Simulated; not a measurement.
# Single-point calculation, with input and output: ZnSe

The run: single-point calculation of ZnSe (slab, 4 atoms in the cell). Method and program: DFT, lda+u, dispersion d3bj, plane waves, PAW, PAW set soft_1.

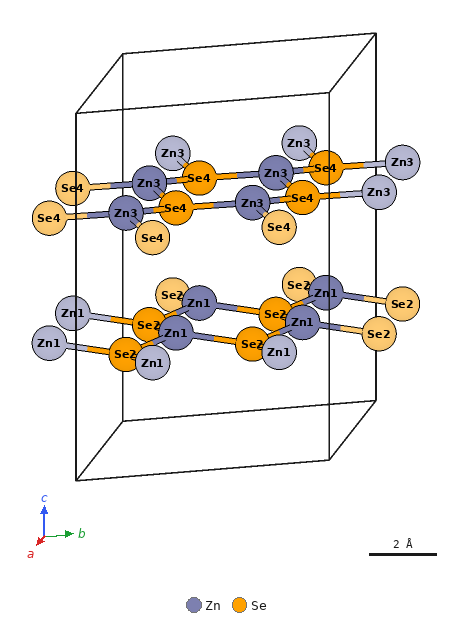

Figure 1. The structure (ball-and-stick view of the 2 × 2 repeat of the cell, with the vacuum cut short, seen slightly off an axis; neighbours outside the cell are drawn fainter; atoms are numbered from 1 in the order of the input). Near neighbours in the crystal (not all of them lie inside the picture): Zn has 3 Se at 2.36 Å; Se has 3 Zn at 2.36 Å.

## What the run reported

| quantity | value |
| --- | --- |
| outcome | refused by the program |
| hardware | 1 thread of Arm Neoverse V2, 24 GiB of memory available, shared host |

## Diagnosis

The input was spoiled on purpose: an unknown functional (`hamiltonian.xc`). The program refused the input: “YAML parse error: error: line 16 column 7: hamiltonian.xc: unknown variant `lda+u`, expected one of `lda`, `lda-pw`, `pw92`, `pbe`, `pbesol`, `rpbe`, `revpbe`, `blyp`, `pbe0`, `revpbe0`, `b3lyp`, `b3lyp5`, `hse06`, `wpbeh`, `hiss`, `lc_wpbe`, `cam_b3lyp`, `hf`, `r2scan`, `r2scanh`, `r2scan0`, `r2scan50` --> …”

## Input
```yaml
crystal:
  lattice:
    - [4.0653987105, 0.0, 0.0]
    - [-2.0326993553, 3.5207385598, 0.0]
    - [0.0, 0.0, 18.0124956059]
  atoms:
    - { symbol: Zn, position: [0.3333333333, 0.6666666667, 0.2640526836] }
    - { symbol: Se, position: [0.6666666667, 0.3333333333, 0.2498265703] }
    - { symbol: Zn, position: [0.6666666667, 0.3333333333, 0.4931296473] }
    - { symbol: Se, position: [0.3333333333, 0.6666666667, 0.4789035341] }
basis:
  ecutwfc: 420
kpoints:
  mp_grid: { grid: [9, 9, 1] }
hamiltonian:
  xc: lda+u
  pseudopotentials: { kind: paw, paw: { folder: soft_1 } }
  dispersion: d3bj
scf:
  occupations: { method: gaussian, width: 0.05 }
  max_iter: 100
output:
  forces: true
  eigenvalues: true
efield:
  axis: 3
  dipole_correction: true
  ramp_width: 0.04
```

Launched with:
```bash
dft run input.yaml --threads 1 --pin off --max-ram 3072MiB --backend cpu --events-out ev --progress --plain --runs-dir out
```

## Output
```
Error: YAML parse error: error: line 16 column 7: hamiltonian.xc: unknown variant `lda+u`, expected one of `lda`, `lda-pw`, `pw92`, `pbe`, `pbesol`, `rpbe`, `revpbe`, `blyp`, `pbe0`, `revpbe0`, `b3lyp`, `b3lyp5`, `hse06`, `wpbeh`, `hiss`, `lc_wpbe`, `cam_b3lyp`, `hf`, `r2scan`, `r2scanh`, `r2scan0`, `r2scan50`
  --> <input>:16:7
   |
14 |   mp_grid: { grid: [9, 9, 1] }
15 | hamiltonian:
16 |   xc: lda+u
   |       ^ hamiltonian.xc: unknown variant `lda+u`, expected one of `lda`, `lda-pw`, `pw92`, `pbe`, `pbesol`, `rpbe`, `revpbe`, `blyp`, `pbe0`, `revpbe0`, `b3lyp`, `b3lyp5`, `hse06`, `wpbeh`, `hiss`, `lc_wpbe`, `cam_b3lyp`, `hf`, `r2scan`, `r2scanh`, `r2scan0`, `r2scan50`
17 |   pseudopotentials: { kind: paw, paw: { folder: soft_1 } }
18 |   dispersion: d3bj
   |
```

Run time: the run behind this (4 atoms in its input) lasted 0.02 s of wall time on one thread of Arm Neoverse V2. The machine was shared, and the program was a development build.
